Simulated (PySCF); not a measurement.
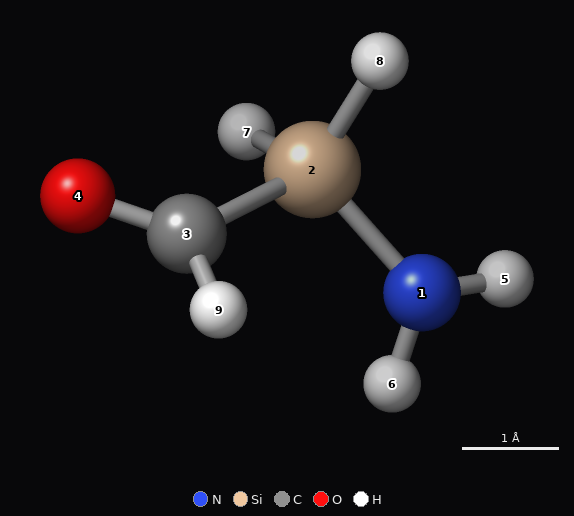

Fig. 1: The structure as given in the input (ball-and-stick view, seen at a tilt; atoms are numbered from 1 in the order of the input). Bond lengths as drawn: C–H 1.11 Å, C–O 1.20 Å, C–Si 1.92 Å, H–N 1.01 Å, H–Si 1.46 to 1.47 Å and N–Si 1.72 Å.

# Excited-state calculation, with input and output: CH5NOSi

The run: excited-state calculation of CH5NOSi, SMILES N[SiH2]C=O. Method and program: TDDFT X3LYP/MINI, vertical, gas phase, core orbitals frozen in the response (PySCF 2.14.0).

The geometry comes from this level: GFN2-xTB. It belongs to a series of runs on one base structure; here: X3LYP/MINI; 12 states; damp 0.1.

**Input**
```
{"job": {"kind": "uv", "xc": "X3LYP", "basis": "MINI", "nstates": 12, "ntriplets": 0, "tda": false, "scf": {"damp": 0.1}}, "charge": 0, "multiplicity": 1}
N     -1.278499    -0.453185    -0.524507
Si    -0.073092     0.693066    -0.085543
C      1.384366    -0.409706     0.487338
O      2.270099    -0.041187     1.215962
H     -2.119866    -0.134445    -0.977051
H     -1.492541    -1.225542     0.087186
H     -0.380546     1.639504     0.991199
H      0.292127     1.390336    -1.316949
H      1.411515    -1.452847     0.097185
```

The first line tells a small driver script what to run in PySCF; the rest is the geometry in Å.

Hardware: 1 CPU thread, shared host.

Command:
```bash
OMP_NUM_THREADS=1 python <driver script> task.json out
```

**The program's output**
```
damping 0.10 in the first 6 cycles
final grid: 72200 points
cycle   1  E = -457.4046003534  dE =  5.146e-01  |g| = 6.562e-01  |ddm| = 4.286e+00
cycle   2  E = -457.2165838705  dE =  1.880e-01  |g| = 1.080e+00  |ddm| = 2.507e+00
cycle   3  E = -457.0878241899  dE =  1.288e-01  |g| = 1.119e+00  |ddm| = 3.069e+00
cycle   4  E = -456.0527345946  dE =  1.035e+00  |g| = 2.240e+00  |ddm| = 5.029e+00
cycle   5  E = -456.4707611492  dE = -4.180e-01  |g| = 1.527e+00  |ddm| = 5.665e+00
cycle   6  E = -448.9300416605  dE =  7.541e+00  |g| = 4.114e+00  |ddm| = 1.123e+01
cycle   7  E = -454.5556658525  dE = -5.626e+00  |g| = 1.763e+00  |ddm| = 1.275e+01
cycle   8  E = -457.0720029058  dE = -2.516e+00  |g| = 1.284e+00  |ddm| = 7.520e+00
cycle   9  E = -457.2483756093  dE = -1.764e-01  |g| = 9.968e-01  |ddm| = 8.294e-01
cycle  10  E = -457.4213616481  dE = -1.730e-01  |g| = 6.647e-01  |ddm| = 9.215e-01
cycle  11  E = -457.5517866094  dE = -1.304e-01  |g| = 1.328e-01  |ddm| = 1.135e+00
cycle  12  E = -457.5574112713  dE = -5.625e-03  |g| = 5.024e-02  |ddm| = 3.028e-01
cycle  13  E = -457.5581656412  dE = -7.544e-04  |g| = 5.158e-03  |ddm| = 7.054e-02
cycle  14  E = -457.5581736113  dE = -7.970e-06  |g| = 2.624e-03  |ddm| = 1.038e-02
cycle  15  E = -457.5581755189  dE = -1.908e-06  |g| = 5.227e-04  |ddm| = 2.847e-03
cycle  16  E = -457.5581755983  dE = -7.937e-08  |g| = 1.523e-05  |ddm| = 6.994e-04
cycle  17  E = -457.5581755984  dE = -1.503e-10  |g| = 2.873e-06  |ddm| = 5.685e-05
converged SCF energy = -457.5581755984

Static polarisability (au): isotropic 29.761, principal 20.598 31.174 37.511

Singlet excitations
state   eV       nm        f      main configurations
  1   3.0707    403.8   0.00055   H->L 0.85, H-1->L 0.14
  2   4.6013    269.5   0.00619   H-1->L 0.85, H->L 0.15
  3   7.5099    165.1   0.03435   H->L+1 0.71, H-1->L+1 0.23
  4   7.8821    157.3   0.02152   H-1->L+1 0.51, H-2->L 0.30, H->L+1 0.09
  5   8.0174    154.6   0.02696   H-3->L 0.71, H-1->L+1 0.13
  6   8.1924    151.3   0.08672   H-2->L 0.53, H-3->L 0.12, H-1->L+1 0.11
  7   8.7975    140.9   0.00775   H-4->L 0.72, H-5->L 0.12
  8   9.0548    136.9   0.05042   H-1->L+2 0.50, H->L+2 0.42
  9   9.3120    133.1   0.07215   H-1->L+2 0.43, H->L+2 0.33, H-5->L 0.14
 10   9.6174    128.9   0.04917   H->L+3 0.88
 11   9.7858    126.7   0.01144   H-6->L 0.82
 12  10.0183    123.8   0.02637   H-1->L+3 0.92
```

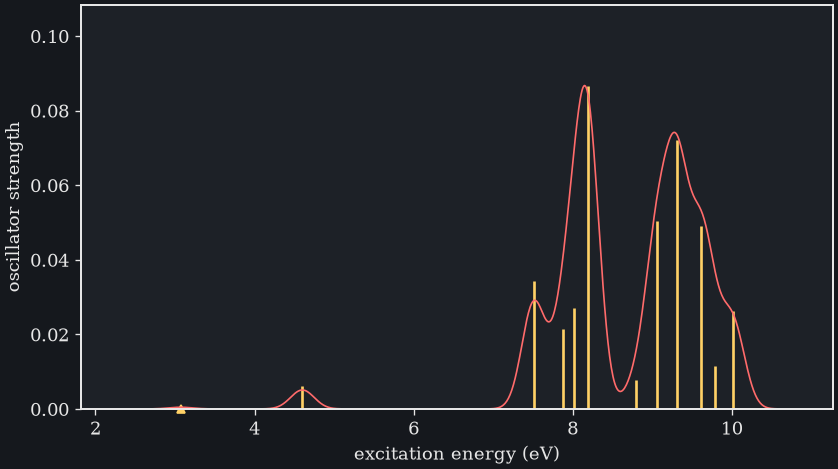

Fig. 2: Computed excitations as sticks (degenerate states added up, dark ones marked on the axis), with a Gaussian envelope of 0.35 eV full width at half maximum, scaled to the tallest. Of the 12 states the lowest lies at 3.07 eV (f = 0.001); the strongest line is at 8.19 eV, or 151 nm (f = 0.087).

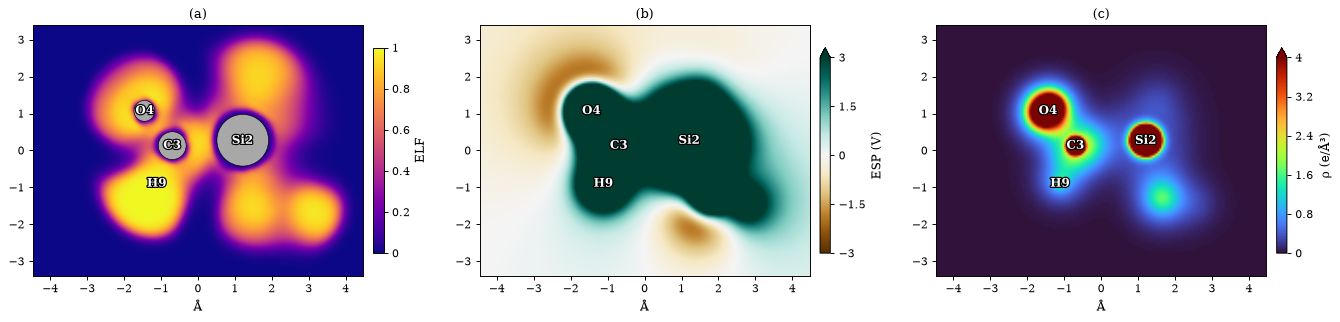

Fig. 3: (a) ELF; (b) molecular electrostatic potential; (c) electron density on the plane of atoms Si2, C3 and O4. Grey discs, where drawn, cover atomic cores. Atoms in the plane: Si, C, O and H.

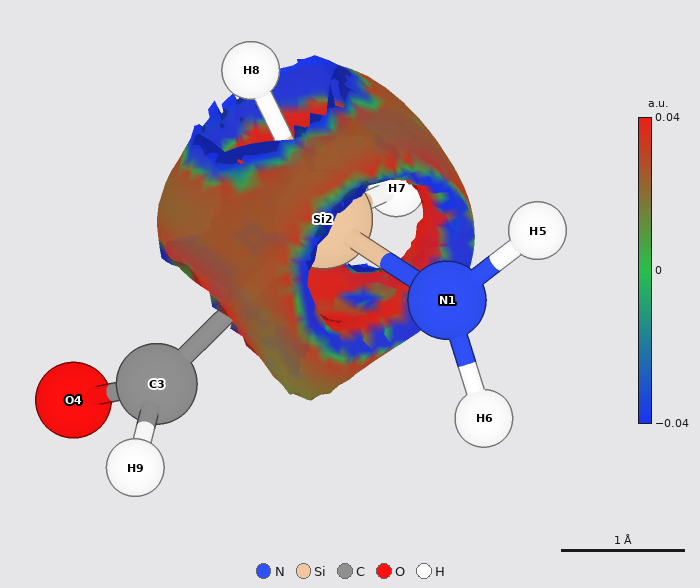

Fig. 4: Non-covalent interaction (NCI) plot: the surface where the reduced density gradient is 0.6, for densities under 0.05 a.u., coloured by sign(λ₂)ρ; seen at a tilt.

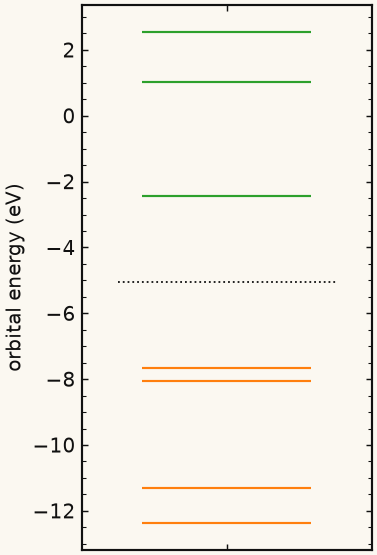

Fig. 5: Orbital energies near the frontier; the dotted line parts filled from empty levels, and levels within 0.02 eV of each other stand side by side. Highest filled −7.65 eV, lowest empty −2.44 eV, 5.21 eV apart.

**Summary**

```tsv
quantity	value
outcome	converged
total energy	−457.558176 hartree
HOMO	−7.65 eV
LUMO	−2.44 eV
dipole moment	3.16 D
mean polarisability	29.76 a.u.
lowest excitation	3.07 eV
wall time	4.3 s
peak memory	0.26 GiB
```

**Remarks**

Settings chosen away from the usual ones: X3LYP/MINI; 12 states; damp 0.1.

Hardware: one thread of Intel Xeon Platinum 8488C. The machine was shared with other jobs.
